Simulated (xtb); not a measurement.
**Run report: SiN2H4F (charge −1), biased frequencies calculation**

- system: SiN2H4F, charge −1
- method: GFN2-xTB, GBSA solvent waterr (xtb 6.7.1)

The geometry was optimised with GFN2-xTB.

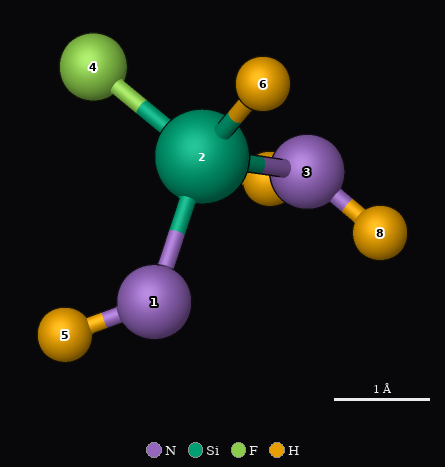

**Figure 1.** The structure (ball-and-stick view, seen at a tilt; atoms are numbered from 1 in the order of the input). Bond lengths as drawn: F–Si 1.62 Å, H–N 1.01 Å, H–Si 1.45 Å and N–Si 1.68 to 1.75 Å.

## Input file (coord)
```
$coord
     -1.276177405387     -1.739887850478     -2.210868071971  n
     -1.038984651402      0.136893650194      0.342569551872  si
      2.103694144539      0.184567660866      1.346660410383  n
     -1.561783052958      3.105910394734     -0.147855951443  f
     -1.683014653031     -1.112321142847     -3.962920089513  h
     -2.622363494513     -0.620916761399      2.435496036953  h
      3.279459062567      1.426737554914      0.505475282172  h
      2.973215715989     -1.489075840313      1.586374059018  h
$end
```

## File xcontrol
```
$thermo
   scale=0.97
   sthr=25
$end
```

Hardware: 1 thread of Arm Neoverse V2, 24 GiB of memory available, shared host.

Command:
```bash
xtb coord -v --bhess tight --chrg -1 --gbsa waterr --iterations 50 -I xcontrol --gfn 2 -P 1 > coord.out 2> xtb.err
```

## Output
```
* xtb version 6.7.1
$$$$$$$$$$$$$$$$$$$$$$$$$$$$$$$$$$$$$$$$$$$$$$$$$$$$$$$$$$$$$$$$$$$$$$$$
 CONSTRAINTS & SCANS: DEBUG SECTION
$$$$$$$$$$$$$$$$$$$$$$$$$$$$$$$$$$$$$$$$$$$$$$$$$$$$$$$$$$$$$$$$$$$$$$$$
   ID    Z sym.   atoms
    1    7 n      1, 3
    2   14 si     2
    3    9 f      4
    4    1 h      5-8
$$$$$$$$$$$$$$$$$$$$$$$$$$$$$$$$$$$$$$$$$$$$$$$$$$$$$$$$$$$$$$$$$$$$$$$$

           -------------------------------------------------
          |                Calculation Setup                |
           -------------------------------------------------

          program call               : xtb coord -v --bhess tight --chrg -1 --gbsa waterr --iterations 50 -I xcontrol --gfn 2 -P 1
          coordinate file            : coord
          xtbhome directory          : .
          path for xtb               : [file]
          xcontrol input file        : xcontrol
          omp threads                :                     1

########################################################################
[ERROR] Program stopped due to fatal error
-2- Could not setup defaults
-1- solv_model_loadInternalParam: solvent: 'waterr' is not parametrized
########################################################################
```

## Standard error
```
ERROR STOP
Error termination. Backtrace:
abnormal termination of xtb
```

## What the run reported

| quantity | value |
| --- | --- |
| outcome | refused by the program |

Some settings of this run were drawn to be unusual or wrong (max_iter set to 50; method set to gfn2-xtb (from gfn1-xtb); solvent set to waterr (from methanol)). The program refused the input.

The xtb run behind this (8 atoms in its input) lasted 0.02 s of wall time on one thread of Arm Neoverse V2. The machine was shared with other jobs, which can slow a run.
